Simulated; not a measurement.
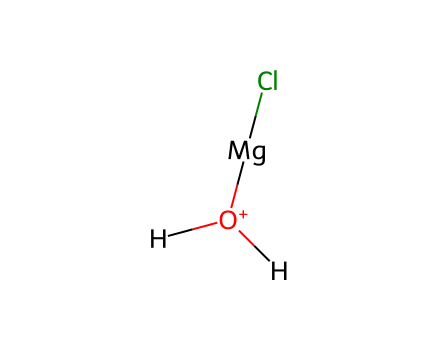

Source: calculation with the program.

2D structure. State: charge +1, singlet.

Question: Write the SMILES.

Answer: [OH2+][Mg][Cl]

Question: What is the molecular formula?

Answer: ClH2MgO, charge +1.

Cost: the PBE0-D4/def2-TZVP relaxation behind this (5 atoms in its input) took 8 s of wall time on 2 threads of Arm Neoverse V2. The host was shared with other jobs. The program was a development build.
